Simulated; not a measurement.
# 3-layer 1T-PbCl2 (AA) in a perpendicular field, part 2 of 3

What dipole does a perpendicular field induce in the 3-layer 1T-PbCl2 (AA), and does the gap follow? A positive field points along +c.

Plane-wave DFT, PBE-D3(BJ), built-in PAW.

So far, gap on the k-mesh (eV): step 2 (relaxation) 2.85.

## Step 3: Atoms held, field 0, start network

A sawtooth potential applies the field, turning back in the middle of the vacuum. With the dipole correction the typed value is the field outside the slab. The induced dipole is small, so the SCF threshold is tight.

The cell differs from the one that the last finished run ended in (c 60.783 → 32.434 Å).

Input file input.yaml:

```yaml
crystal:
  lattice:
    - [4.3464674657, 0.0, 0.0]
    - [-2.1732337329, 3.7641512421, 0.0]
    - [0.0, 0.0, 32.434182078]
  atoms:
    - { symbol: Cl, position: [0.6666666667, 0.3333333333, 0.2774850304] }
    - { symbol: Pb, position: [0.0, 0.0, 0.3238936712] }
    - { symbol: Cl, position: [0.3333333333, 0.6666666667, 0.3699860984] }
    - { symbol: Cl, position: [0.6666666667, 0.3333333333, 0.4539576582] }
    - { symbol: Pb, position: [0.0, 0.0, 0.5] }
    - { symbol: Cl, position: [0.3333333333, 0.6666666667, 0.5460423418] }
    - { symbol: Cl, position: [0.6666666667, 0.3333333333, 0.6300139016] }
    - { symbol: Pb, position: [0.0, 0.0, 0.6761063288] }
    - { symbol: Cl, position: [0.3333333333, 0.6666666667, 0.7225149696] }
kpoints:
  mp_grid: { grid: [18, 18, 1] }
  band_path:
    path: [[0, 0, 0], [0.5, 0, 0], [0.33333333, 0.33333333, 0], [0, 0, 0]]
    npoints: 16
hamiltonian:
  xc: pbe
  dispersion: d3bj
scf:
  occupations: { method: fermi_dirac, width: 0.02585 }
  convergence: { dr2_threshold: 1.0e-10 }
efield:
  axis: 3
  dipole_correction: true
  ramp_position: 0.97
  ramp_width: 0.06
  amplitude: 0
output:
  dos: { projected: true, e_range: [-6, 5] }
  bader: true
  write_potential: true
  write_density: true
  volumetric_format: npy
  elf: true
```

Launch:

```
$ dft run input.yaml --threads 4 --pin off --max-ram 6144MiB --backend cpu --events-out ev --progress --plain --runs-dir out
```

Numbers of over 12 decimals in the logs are rounded to 6 here.

Log:

```text
[...]
Crystal: 9 atoms, lattice volume = 530.648 Å³
Basis set: ecut = 420 eV, 10471 PW (Γ)
Bands: 51, of which v1, the nominal top of the filled ones, is band 42 counted from 1 (41 counted from 0)
Symmetry: 6 space group operations
k-points: 37 of 324 (time reversal used)
[...]
SCF iter   1: F=—  HF=-42208.172794 eV  |F-HF|=—  |Δ(HF+E_count)|=         —  Δρ=7.84e-4  dr2=8.43e-3  ethr=1.77e-3  p=0.000 e·Å  D=9.48e-14 V/Å  ΔV_dip=-0.00 eV  dr2_dipole=3.48e-10  V_vac-E_F(+/−)=5.81/5.81 eV  ⟨swp⟩=12.4  Hψ=9509  notcnv=0  defer=1
efield: sawtooth ramp at fractional position 0.9700 (set: `efield.ramp_position`, or a place that a band, a saddle search or an elastic batch's reference lends), width 0.0600; the density the first Hamiltonian is built on has a dipole p = 0.000 e·Å; the dipole correction subtracts the counter field D = 9.48e-14 V/Å, which shifts the + side's vacuum level by -0.00 eV against the − side's; the planar-averaged density in the ramp window peaks in size at 2.5e-6 e/Å³
[...]
SCF iter   2: F=—  HF=-42208.173030 eV  |F-HF|=—  |Δ(HF+E_count)|=   2.36e-4  Δρ=3.26e-4  dr2=1.41e-3  ethr=1.00e-5  p=-0.000 e·Å  D=-3.52e-6 V/Å  ΔV_dip=0.00 eV  dr2_dipole=2.48e-9  V_vac-E_F(+/−)=5.73/5.73 eV  ⟨swp⟩=2.2  Hψ=3970  notcnv=0  defer=95
[...]
SCF iter  10: F=-42208.173356 eV  HF=-42208.173356 eV  |F-HF|=0.00e0  |Δ(HF+E_count)|=  7.28e-12  Δρ=3.71e-8  dr2=1.14e-11  ethr=1.00e-12  p=0.000 e·Å  D=5.46e-8 V/Å  ΔV_dip=-0.00 eV  dr2_dipole=2.24e-13  V_vac-E_F(+/−)=5.75/5.75 eV  ⟨swp⟩=7.0  Hψ=5505  notcnv=0
SCF 1 converged in 10 iterations: F = -42208.173356 eV  dr2 = 1.14e-11
[...]
NSCF: frozen V_eff on 49 k-points
efield: sawtooth ramp at fractional position 0.9700 (kept from the solve that this one continues, or follows in the run), width 0.0600; the density the first Hamiltonian is built on has a dipole p = 0.000 e·Å; the dipole correction subtracts the counter field D = 5.46e-8 V/Å, which shifts the + side's vacuum level by -0.00 eV against the − side's; the planar-averaged density in the ramp window peaks in size at 2.5e-7 e/Å³
[...]
SCF converged after 10 iterations
Free energy (F): -42208.173356 eV
[...]
Internal energy: -42208.173356 eV  (E = F + TS)
E sigma→0 (E₀):  -42208.173356 eV
Fermi energy:    -0.335749 eV
Dipole field:    D = -0.000000 V/Å  (p = -0.000001 e·Å, saw-weighted, corrected)
Work function:   Φ+ = 5.7465 eV   Φ− = 5.7465 eV
Levels:          The Fermi level and band energies are counted from a zero that moves with the ramp; work functions are not
[...]
--- Band table (eV; the first three rows and the last of 37) ---
  k-point 0: bands = [... 38 lower, -2.8219, -2.7212, -2.3368, -2.1255, 1.0670, 1.1776, 1.2980, 2.8543, ... 5 higher]
  k-point 1: bands = [... 38 lower, -2.7946, -2.6414, -2.3206, -2.1344, 1.1400, 1.2466, 1.3633, 2.8413, ... 5 higher]
  k-point 2: bands = [... 38 lower, -2.7441, -2.4559, -2.2803, -2.1566, 1.3309, 1.4324, 1.5429, 2.7313, ... 5 higher]
  k-point 36: bands = [... 38 lower, -2.7945, -2.0896, -1.9248, -1.7792, 3.0672, 3.0672, 3.2064, 3.2064, ... 5 higher]
--- Bader charges: 9 sites ---
  site symbol  charge [e]  shift [e]
     0     Cl     -0.6399     0.0000
     1     Pb      1.2784     0.0000
     2     Cl     -0.6385     0.0000
     3     Cl     -0.6384     0.0000
     4     Pb      1.2768     0.0000
     5     Cl     -0.6384     0.0000
     6     Cl     -0.6385     0.0000
     7     Pb      1.2784     0.0000
     8     Cl     -0.6399     0.0000
  estimated error of the sums over rays = 1.7e-4 e
```

Wall time 39 s (4 threads of Intel Xeon Platinum 8488C (Sapphire Rapids), shared host); peak memory 1.8 GiB; 2.6 min of CPU time.

This step gave:

| Property | Result |
| --- | --- |
| dipole along the normal | -9.87e-7 e·Å |
| gap along the path | 2.846 eV |
| smallest direct gap along the path | 3.193 eV |
| ionisation energy, upper face | 7.190 eV |
| electron affinity, upper face | 4.344 eV |
| gap, the smaller of path and mesh | 2.846 eV |

Running mean over a fixed 2.7 Å (it still follows the layers) of the planar mean; the ramp of the sawtooth is left out. The electron's electrostatic potential energy less the Fermi level by z:

| z (Å) | electron's electrostatic potential energy less the Fermi level (eV) |
| --- | --- |
| 5.0 | 5.75 |
| 7.5 | 4.22 |
| 10.0 | -4.22 |
| 12.5 | 0.760 |
| 15.0 | -2.28 |
| 17.5 | -2.01 |
| 20.0 | 0.551 |
| 22.5 | -4.16 |
| 25.0 | 4.41 |
| 27.5 | 5.75 |

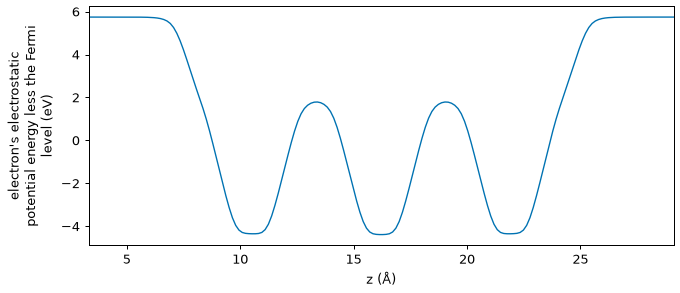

Electron's electrostatic potential energy less the Fermi level, plotted against z.

The density of states has structure finer than the step of the table below, so its rows give means over 0.5 eV, whole bins alone (the curve runs from -6 to 3.02 eV). Peaks (eV: height): -3.35: 25.0, -2.88: 36.3, -2.80: 25.1, -2.72: 30.7, -2.47: 30.5, -1.75: 40.2, -1.67: 19.9.

The density of states by energy, zero at the Fermi level of the run, which the smearing sets inside the gap; means over each step:

| energy (eV) | density of states (states/eV a cell) |
| --- | --- |
| -5.0 | 0 |
| -4.5 | 4.86 |
| -4.0 | 12.1 |
| -3.5 | 13.4 |
| -3.0 | 15.3 |
| -2.5 | 14.2 |
| -2.0 | 7.08 |
| -1.5 | 5.08 |
| -1.0 | 0 |
| -0.5 | 0 |
| 0.0 | 0 |
| 0.5 | 0 |
| 1.0 | 0 |
| 1.5 | 0.476 |
| 2.0 | 1.97 |
| 2.5 | 6.17 |

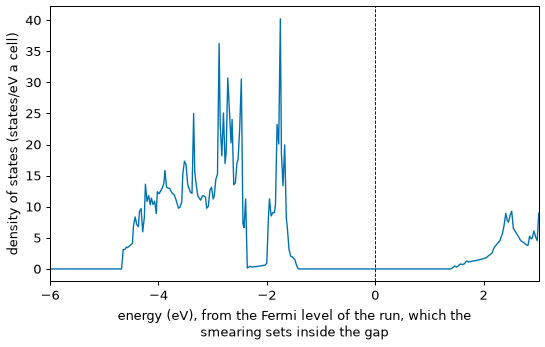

Density of states against energy.

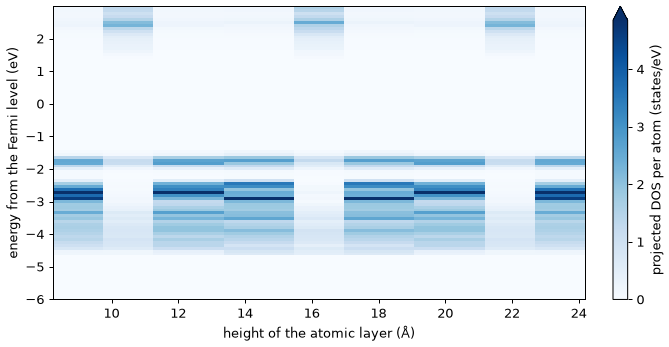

Projected DOS per atom over height of the atomic layer and energy from the Fermi level. Layers: Cl Pb Cl Cl Pb Cl Cl Pb Cl from below.

The electronic bands at the labelled points (eV, zero at the Fermi level of the run, which the smearing sets inside the gap):

| point | band 39 | band 40 | band 41 | band 42 | band 43 | band 44 | band 45 | band 46 |
| --- | --- | --- | --- | --- | --- | --- | --- | --- |
| Γ | -2.49 | -2.39 | -2.00 | -1.79 | 1.40 | 1.51 | 1.63 | 3.19 |
| M | -2.61 | -1.89 | -1.84 | -1.79 | 2.38 | 2.40 | 2.43 | 3.90 |
| K | -2.46 | -1.75 | -1.59 | -1.44 | 3.40 | 3.40 | 3.54 | 3.54 |
| Γ | -2.49 | -2.39 | -2.00 | -1.79 | 1.40 | 1.51 | 1.63 | 3.19 |

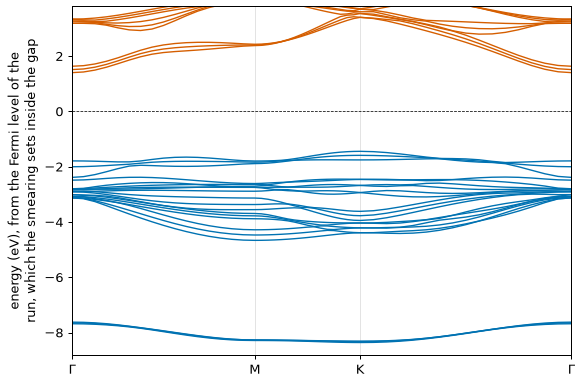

Electronic bands along the path; lines of filled and empty bands in two colours.

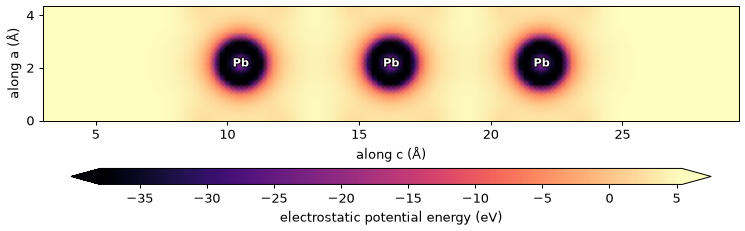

Electrostatic potential energy in the ca plane at fractional y = 0.000, with atoms of Pb within 0.2 Å of it. With pseudopotentials it is smooth inside the atoms' cores, unlike the true potential. The map starts off the cell's origin, so that atoms lie inside it. The far vacuum is left out of the map.

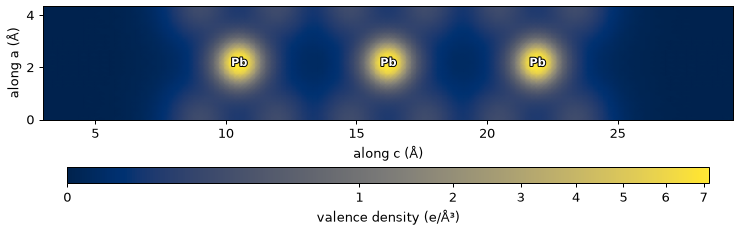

Valence density in the ca plane at fractional y = 0.000, with atoms of Pb within 0.2 Å of it. It is the smooth field of the valence electrons, not physical close to the nuclei. The map starts off the cell's origin, so that atoms lie inside it. The colour scale is stretched toward low values. The far vacuum is left out of the map.

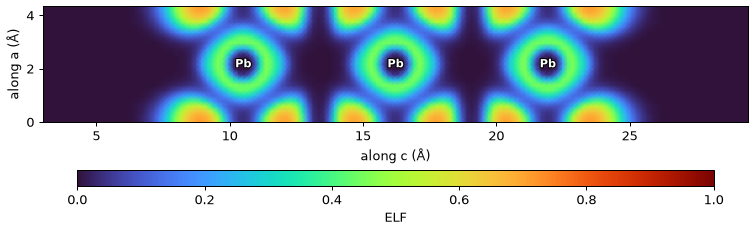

ELF in the ca plane at fractional y = 0.000, with atoms of Pb within 0.2 Å of it. It is the smooth field of the valence electrons, not physical close to the nuclei. The map starts off the cell's origin, so that atoms lie inside it. The far vacuum is left out of the map.

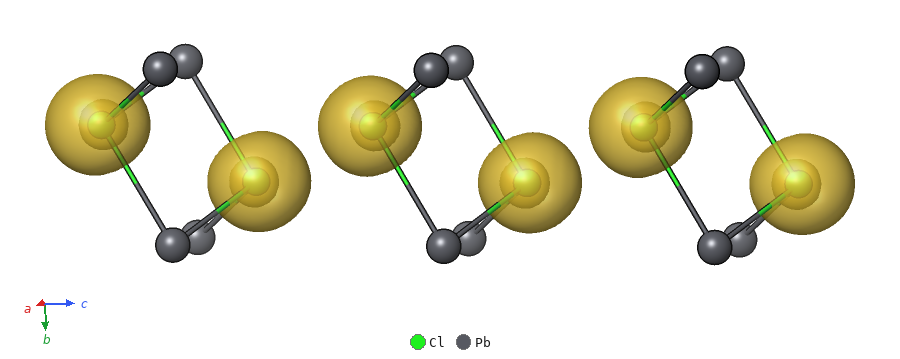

Surface of ELF = 0.81.

The gap is 2.85 eV, with the valence edge 7.19 eV and the conduction edge 4.34 eV under the upper vacuum level. Spin-orbit coupling, left out in this run, matters for the bands of elements this heavy.

## Step 4: Atoms held, field 0.1 V/Å

Changes to input.yaml since step 3:

```diff
@@ -29,8 +29,6 @@
   dipole_correction: true
-  ramp_position: 0.97
-  ramp_width: 0.06
-  amplitude: 0
+  ramp_position: 0.9605
+  ramp_width: 0.0789
+  amplitude: 0.1
 output:
-  dos: { projected: true, e_range: [-6, 5] }
-  bader: true
   write_potential: true
@@ -38,2 +36 @@
   volumetric_format: npy
-  elf: true
```

Log:

```text
[...]
Crystal: 9 atoms, lattice volume = 530.648 Å³
Basis set: ecut = 420 eV, 10471 PW (Γ)
Bands: 51, of which v1, the nominal top of the filled ones, is band 42 counted from 1 (41 counted from 0)
Symmetry: 6 space group operations
k-points: 37 of 324 (time reversal used)
[...]
k-point 0: bands = [... 38 lower, -2.9336, -2.6133, -2.3568, -2.0784, 0.9643, 1.1851, 1.3926, 2.7378, ... 5 higher]
  k-point 1: bands = [... 38 lower, -2.8524, -2.5797, -2.3369, -2.0810, 1.0360, 1.2529, 1.4603, 2.6993, ... 5 higher]
  k-point 2: bands = [... 38 lower, -2.7260, -2.4939, -2.2832, -2.0792, 1.2260, 1.4351, 1.6441, 2.5941, ... 5 higher]
  k-point 36: bands = [... 38 lower, -2.7172, -2.1694, -1.9295, -1.6943, 2.9702, 2.9826, 3.1696, 3.2161, ... 5 higher]
[key lines of the parts left out:]
SCF converged after 12 iterations
Free energy (F): -42208.178701 eV
Fermi energy:    -0.341664 eV
Dipole field:    D = 0.036453 V/Å  (p = 0.106900 e·Å, saw-weighted, corrected)
```

Run time: 32 s. Hardware: 4 threads; peak memory 1.6 GiB.

The dipole is 0.107 e·Å, and the gap 2.659 eV.

## Step 5: Single point, field -0.1 V/Å

Changes to input.yaml since step 4:

```diff
@@ -31,3 +31,3 @@
   ramp_width: 0.0789
-  amplitude: 0.1
+  amplitude: -0.1
 output:
```

Log:

```text
[...]
Crystal: 9 atoms, lattice volume = 530.648 Å³
Basis set: ecut = 420 eV, 10471 PW (Γ)
Bands: 51, of which v1, the nominal top of the filled ones, is band 42 counted from 1 (41 counted from 0)
Symmetry: 6 space group operations
k-points: 37 of 324 (time reversal used)
[...]
k-point 0: bands = [... 38 lower, -2.9338, -2.6135, -2.3570, -2.0787, 0.9640, 1.1849, 1.3924, 2.7376, ... 5 higher]
  k-point 1: bands = [... 38 lower, -2.8526, -2.5799, -2.3371, -2.0812, 1.0358, 1.2527, 1.4601, 2.6991, ... 5 higher]
  k-point 2: bands = [... 38 lower, -2.7262, -2.4941, -2.2834, -2.0794, 1.2258, 1.4349, 1.6439, 2.5939, ... 5 higher]
  k-point 36: bands = [... 38 lower, -2.7174, -2.1696, -1.9297, -1.6945, 2.9700, 2.9824, 3.1694, 3.2159, ... 5 higher]
[key lines of the parts left out:]
SCF converged after 12 iterations
Free energy (F): -42208.178701 eV
Fermi energy:    -0.341871 eV
Dipole field:    D = -0.036453 V/Å  (p = -0.106900 e·Å, saw-weighted, corrected)
```

Elapsed: 33 s, on 4 threads; peak memory 1.6 GiB; 2.1 min of CPU time.

The dipole is -0.107 e·Å, and the gap 2.659 eV.

## Step 6: Atoms held, field 0.2 V/Å

Changes to input.yaml since step 5:

```diff
@@ -31,3 +31,3 @@
   ramp_width: 0.0789
-  amplitude: -0.1
+  amplitude: 0.2
 output:
```

Log:

```text
[...]
Crystal: 9 atoms, lattice volume = 530.648 Å³
Basis set: ecut = 420 eV, 10471 PW (Γ)
Bands: 51, of which v1, the nominal top of the filled ones, is band 42 counted from 1 (41 counted from 0)
Symmetry: 6 space group operations
k-points: 37 of 324 (time reversal used)
[...]
k-point 0: bands = [... 38 lower, -2.7978, -2.5200, -2.3476, -1.9727, 0.7978, 1.1865, 1.5552, 2.5651, ... 5 higher]
  k-point 1: bands = [... 38 lower, -2.7812, -2.5184, -2.3185, -1.9646, 0.8688, 1.2538, 1.6238, 2.5210, ... 5 higher]
  k-point 2: bands = [... 38 lower, -2.7179, -2.5194, -2.2580, -1.9328, 1.0580, 1.4346, 1.8089, 2.4172, ... 5 higher]
  k-point 36: bands = [... 38 lower, -2.5693, -2.3222, -1.9317, -1.5391, 2.8102, 2.8237, 3.0035, 3.2196, ... 5 higher]
[key lines of the parts left out:]
SCF converged after 12 iterations
Free energy (F): -42208.194737 eV
Fermi energy:    -0.345098 eV
Dipole field:    D = 0.072915 V/Å  (p = 0.213827 e·Å, saw-weighted, corrected)
```

Elapsed: 34 s, on 4 threads; peak memory 1.6 GiB; 2.2 min of CPU time.

The dipole is 0.214 e·Å, and the gap 2.337 eV.

## Step 7: Atoms held, field -0.2 V/Å

Changes to input.yaml since step 6:

```diff
@@ -31,3 +31,3 @@
   ramp_width: 0.0789
-  amplitude: 0.2
+  amplitude: -0.2
 output:
```

Log:

```text
[...]
Crystal: 9 atoms, lattice volume = 530.648 Å³
Basis set: ecut = 420 eV, 10471 PW (Γ)
Bands: 51, of which v1, the nominal top of the filled ones, is band 42 counted from 1 (41 counted from 0)
Symmetry: 6 space group operations
k-points: 37 of 324 (time reversal used)
[...]
k-point 0: bands = [... 38 lower, -2.7982, -2.5204, -2.3480, -1.9731, 0.7974, 1.1861, 1.5548, 2.5647, ... 5 higher]
  k-point 1: bands = [... 38 lower, -2.7816, -2.5188, -2.3189, -1.9650, 0.8684, 1.2533, 1.6234, 2.5206, ... 5 higher]
  k-point 2: bands = [... 38 lower, -2.7183, -2.5198, -2.2584, -1.9332, 1.0576, 1.4342, 1.8085, 2.4168, ... 5 higher]
  k-point 36: bands = [... 38 lower, -2.5697, -2.3227, -1.9321, -1.5395, 2.8097, 2.8233, 3.0031, 3.2192, ... 5 higher]
[key lines of the parts left out:]
SCF converged after 12 iterations
Free energy (F): -42208.194737 eV
Fermi energy:    -0.345510 eV
Dipole field:    D = -0.072915 V/Å  (p = -0.213826 e·Å, saw-weighted, corrected)
```

Run time: 31 s. Hardware: 4 threads; peak memory 1.6 GiB; 2.1 min of CPU time.

The dipole is -0.214 e·Å, and the gap 2.337 eV.

## Step 8: Atoms held, field 0.35 V/Å

Changes to input.yaml since step 7:

```diff
@@ -29,6 +29,8 @@
   dipole_correction: true
-  ramp_position: 0.9605
-  ramp_width: 0.0789
-  amplitude: -0.2
+  ramp_position: 0.9425
+  ramp_width: 0.115
+  amplitude: 0.35
 output:
+  dos: { projected: true, e_range: [-6, 5] }
+  bader: true
   write_potential: true
@@ -36 +38,2 @@
   volumetric_format: npy
+  elf: true
```

Log:

```text
[...]
Crystal: 9 atoms, lattice volume = 530.648 Å³
Basis set: ecut = 420 eV, 10471 PW (Γ)
Bands: 51, of which v1, the nominal top of the filled ones, is band 42 counted from 1 (41 counted from 0)
Symmetry: 6 space group operations
k-points: 37 of 324 (time reversal used)
[...]
--- Bader charges: 9 sites ---
  site symbol  charge [e]  shift [e]
     0     Cl     -0.6554     0.0000
     1     Pb      1.2779     0.0000
     2     Cl     -0.6273     0.0000
     3     Cl     -0.6492     0.0000
     4     Pb      1.2764     0.0000
     5     Cl     -0.6272     0.0000
     6     Cl     -0.6493     0.0000
     7     Pb      1.2783     0.0000
     8     Cl     -0.6241     0.0000
  estimated error of the sums over rays = 1.8e-4 e
[key lines of the parts left out:]
SCF converged after 12 iterations
Free energy (F): -42208.238848 eV
Fermi energy:    -0.348726 eV
Dipole field:    D = 0.127653 V/Å  (p = 0.374348 e·Å, saw-weighted, corrected)
```

It took 43 s on 4 threads; peak memory 1.7 GiB.

The dipole is 0.374 e·Å, and the gap 1.815 eV.

[end of part 2 of 3]

[Logs are printed without paths, hosts, clocks, repeated set-up lines and the standing remarks that a program may print on its own settings, such as how far it seeks lower states.]

[Hosts, paths, dates, database ids (printed as entryN), source tags and the programs' standing remarks are cut or masked in the printed files.]

[Maps of the electrostatic potential energy from the program leave out the sawtooth potential of an applied field or a dipole correction, so their vacuum need not be flat; planar profiles and work functions include it.]
